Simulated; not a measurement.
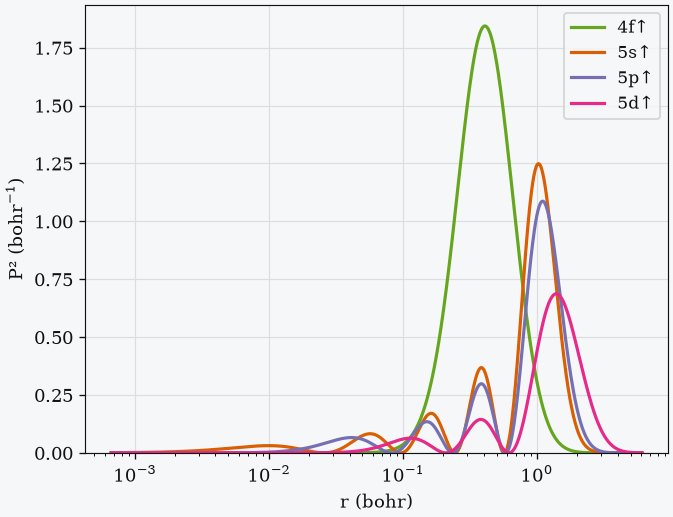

*The radial probability densities P² of 5d up, 5p up, 4f up and 5s up.*

4f up: outer maximum at 0.410 bohr, ⟨r⟩ = 0.565 bohr, 0 nodes, eigenvalue −68.1 eV; 5s up: outer maximum at 1.03 bohr, ⟨r⟩ = 1.14 bohr, 4 nodes, eigenvalue −86.5 eV; 5p up: outer maximum at 1.10 bohr, ⟨r⟩ = 1.25 bohr, 3 nodes, eigenvalue −61.1 eV; 5d up: outer maximum at 1.39 bohr, ⟨r⟩ = 1.74 bohr, 2 nodes, eigenvalue −23.5 eV.

# Re²⁺: atomic calculation

System: Re²⁺ (Z = 75, 73 electrons) in the configuration [Xe] 4f14 5d5 (high spin).
Method: non-relativistic Kohn-Sham, LDA (Slater exchange, Perdew-Wang correlation), spin-polarised, spherical densities, point nucleus (the in-house radial solver).

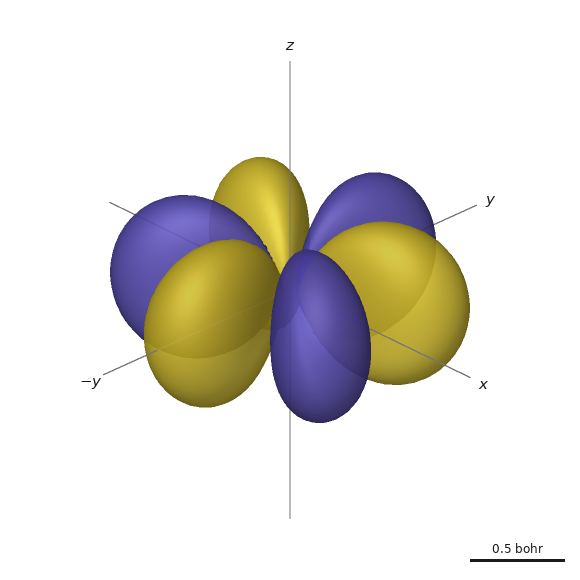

*One occupied orbital of up spin is shown. The surface of constant |ψ| that holds about 85 % of the electron is drawn, yellow where ψ is positive and blue where it is negative. The radial function comes from the spherical calculation and is multiplied by a real spherical harmonic; the overall sign is chosen so that the largest lobe of P(r) is positive.*

It is 4f(y(3x²−y²)) of up spin. It has three nodal planes that hold the z axis and no radial node. The maximum of P² lies at 0.410 bohr, ⟨r⟩ = 0.565 bohr, 90 % of the charge lies within 0.925 bohr, and the eigenvalue is −68.1 eV, with 7 electrons in the shell for this spin.

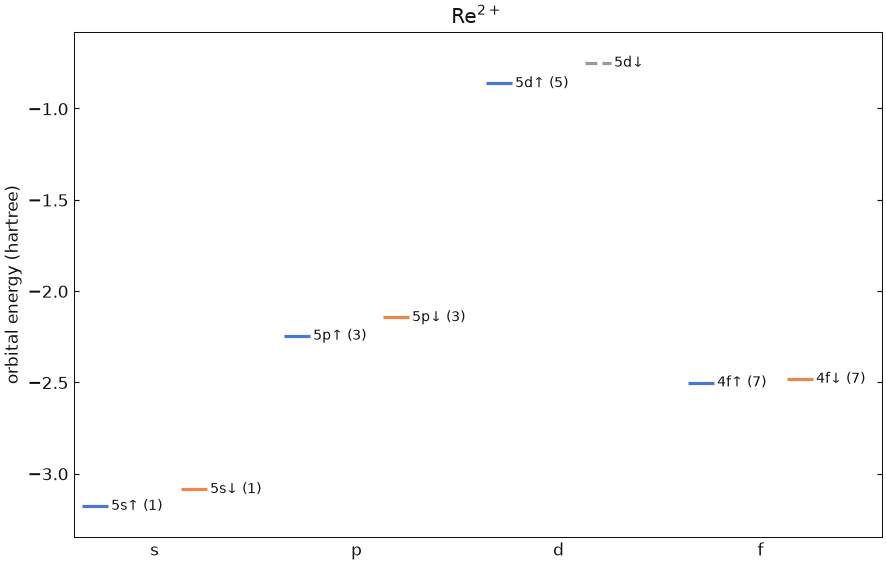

*The outer levels are drawn by angular momentum (occupations in brackets, up spins at the left of each column and down spins at the right, empty levels dashed).*

The highest occupied level is 5d up at −0.862 hartree. From the top down the occupied levels run 5d up (−0.862 hartree), 5p down (−2.14 hartree), 5p up (−2.25 hartree), 4f down (−2.48 hartree), 4f up (−2.50 hartree), 5s down (−3.09 hartree), 5s up (−3.18 hartree). The lowest empty level drawn is 5d down at −0.750 hartree. The largest exchange splitting (down less up) among the shells drawn in both spins is that of 5d, 0.112 hartree.

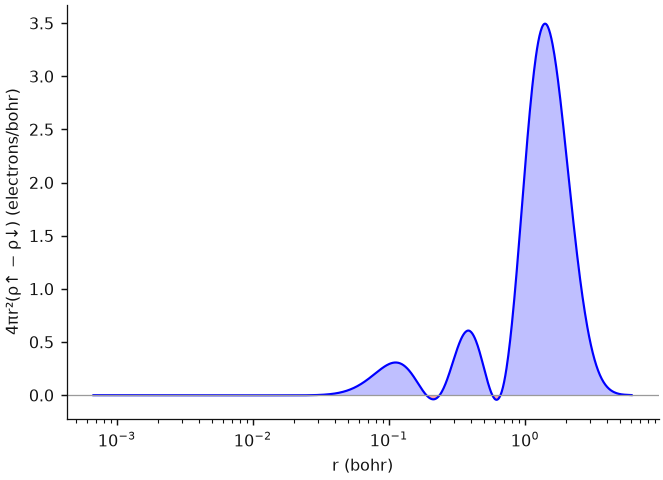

*The radial spin density.*

The curve integrates to 5 unpaired electrons, held by 5d (+5). Its largest value, 3.49 electrons/bohr, lies near r = 1.4 bohr. Regions of the opposite sign hold 0.0036 electrons in all, from the polarisation of filled shells. At the nucleus the spin density is −3.27 bohr⁻³.

These pictures come from the run below.

Input file:
```
Z 75
configuration [Xe] 4f14 5d5
relativity non-relativistic
functional lda,pw
spin polarised
nucleus point
```

Energies in input and log are in hartree, lengths in bohr.

The program's output:
```
1s      1   1.0000       -2408.23485415
2s      1   1.0000        -397.65878529
2p      1   3.0000        -381.55309894
3s      1   1.0000         -91.71810825
3p      1   3.0000         -84.20349347
3d      1   5.0000         -70.14652528
4s      1   1.0000         -19.02612959
4p      1   3.0000         -15.86757889
4d      1   5.0000         -10.08982506
4f      1   7.0000          -2.50154107
5s      1   1.0000          -3.17805018
5p      1   3.0000          -2.24600859
5d      1   5.0000          -0.86238235
1s      2   1.0000       -2408.23470176
2s      2   1.0000        -397.64853372
2p      2   3.0000        -381.54490546
3s      2   1.0000         -91.71327683
3p      2   3.0000         -84.19865158
3d      2   5.0000         -70.13944610
4s      2   1.0000         -19.01664806
4p      2   3.0000         -15.85748380
4d      2   5.0000         -10.07762605
4f      2   7.0000          -2.48198022
5s      2   1.0000          -3.08621266
5p      2   3.0000          -2.14441866
5d      2   0.0000          -0.75009890
Etot -15779.50412295522
Ekin 15773.905904079495
Encl -37543.66927032042
Eh 6295.58861645837
Exc -305.32937317266925
err 3.592934078998866e-09
it 16
```

Summary:

```
                       quantity                      value
                        outcome                  converged
                   total energy        −15779.5041 hartree
                 kinetic energy         15773.9059 hartree
        electron–nucleus energy        −37543.6693 hartree
                 Hartree energy          6295.5886 hartree
    exchange–correlation energy        −305.329373 hartree
radius at density 0.001 e/bohr³                  3.63 bohr
                 SCF iterations                         16
                       hardware  1 CPU thread, shared host
```

Remarks:

Relativity is left out, which matters for an atom this heavy.

The run behind this took 0.27 s of wall time on one thread (processor not recorded).
